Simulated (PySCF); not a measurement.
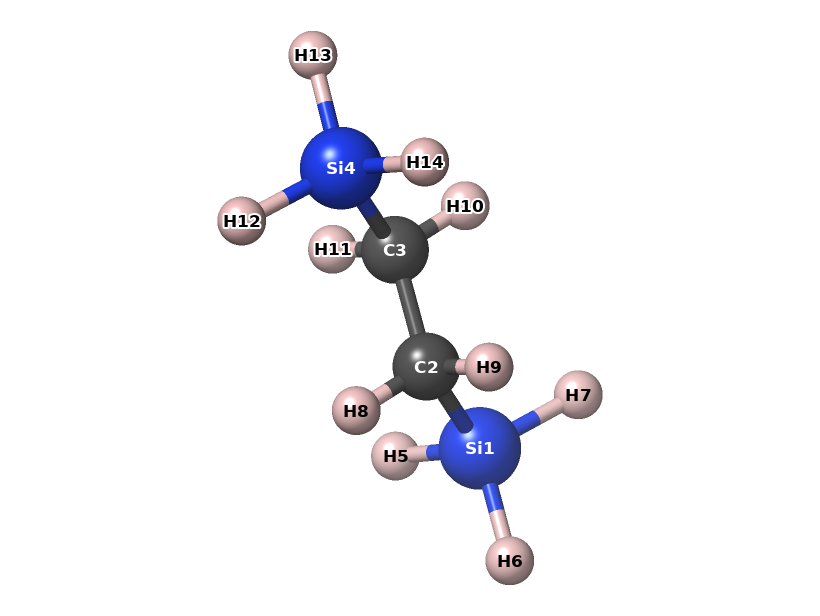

The computed structure is the end point of a PBE0-D3(BJ)/def2-SVP optimisation. No frequency run is at hand to confirm it as a minimum. Properties computed with delta-SCF UKS SCAN, pcX-2 on the ionised atom, pcseg-1 elsewhere, spin-free X2C (PySCF 2.14.0).

Give the core-electron binding energies (to vacuum; p and d levels without spin–orbit splitting) of Si1 1s, Si1 2p, C2 1s.

```json
{"atom": "Si1", "level": "1s", "binding energy (eV)": "1846.3"}
{"atom": "Si1", "level": "2p", "binding energy (eV)": "106.8"}
{"atom": "C2", "level": "1s", "binding energy (eV)": "290.4"}
```

Run time: the PySCF run behind this (14 atoms in its input) took 13 s on one thread (processor not recorded).
